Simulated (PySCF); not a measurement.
```xyz
17

C     2.6321   -0.3998    0.2526
C     1.1969   -0.1414    0.1008
C     0.6803    1.0949   -0.3352
C    -0.6648    1.3016   -0.4652
C    -1.5942    0.2617   -0.1602
N    -2.9010    0.4627   -0.2888
C    -1.0955   -0.9895    0.2812
C     0.2548   -1.1646    0.3998
F     0.7280   -2.3351    0.8088
H     3.2378    0.4526   -0.0390
H     2.9232   -1.2830   -0.3258
H     2.8588   -0.6752    1.2886
H     1.3721    1.8901   -0.5682
H    -1.0415    2.2558   -0.8005
H    -3.2639    1.3501   -0.6079
H    -3.5628   -0.2697   -0.0721
H    -1.7675   -1.7991    0.5213
```

Geometry: GFN2-xTB.

Method: UKS B3LYP, pcH-1 on C F H N, non-relativistic, mean-field spin-orbit, GIAO in PySCF.

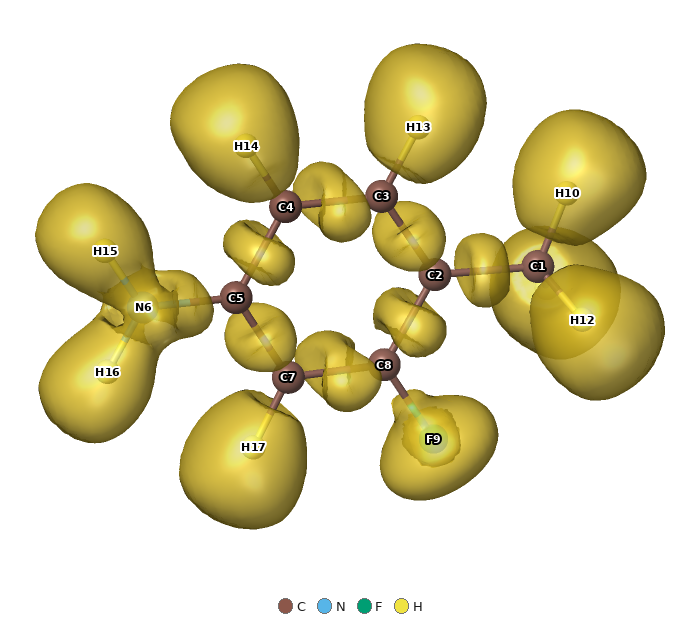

C$_{7}$H$_{8}$FN (SMILES Cc1ccc([NH2+])cc1F) (charge +1, doublet). Isosurface of the ELF at 0.75 (yellow), seen at a tilt. Core shells and regions of very low density are left out.

What do the ELF domains correspond to?

Answer. The surface consists of seven regions between bonded C–C atoms (shared pairs), six regions around hydrogen nuclei, one region on F in which the atom's valence shell and bonds are merged and one joined region spread over several atoms (H, N), in which their bonds and any lone pairs are merged.

Values along some short contacts:
C–F (1.33 Å): the ELF peaks at about 0.85 between the atoms; a shared but strongly polarised pair. C–N (1.33 Å): the ELF peaks at about 0.90 between the atoms; localised, covalent bonding.

The PySCF run behind this (17 atoms in its input) needed 1.7 min on one thread of Arm Neoverse V2, with a peak memory of 0.97 GiB. The host was shared, so the time is rough.
